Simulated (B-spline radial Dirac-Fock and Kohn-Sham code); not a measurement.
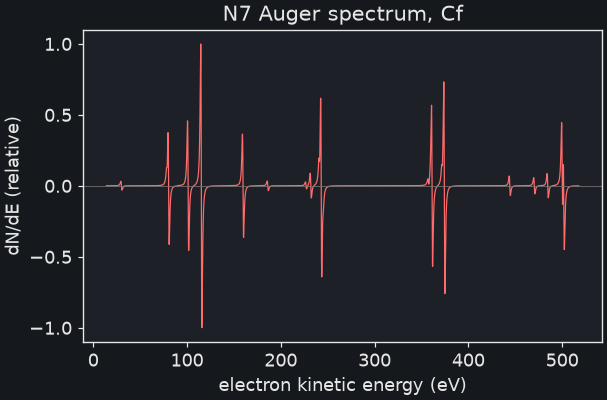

Auger groups that fill an N7 (4f7/2) hole, broadened by 2.0 eV full width and differentiated. Kinetic energies count from the vacuum level; very weak lines are left out. Species: the californium atom, configuration [Rn] 5f10 7s2. Level of theory: independent-particle Coulomb rates on relativistic LDA orbitals, configuration-average energies from Dirac–Fock; calculated with a B-spline radial code.

What can be read from it?

The strongest group is N7-O3O5 at 115.2 eV (17 % of the non-radiative width), followed by N7-O5O7 at 374.3 eV (13 %), N7-O3O7 at 243.1 eV (11 %), N7-O4O7 at 361.2 eV (9.9 %). The lines shown span 30.03 eV to 501.7 eV.
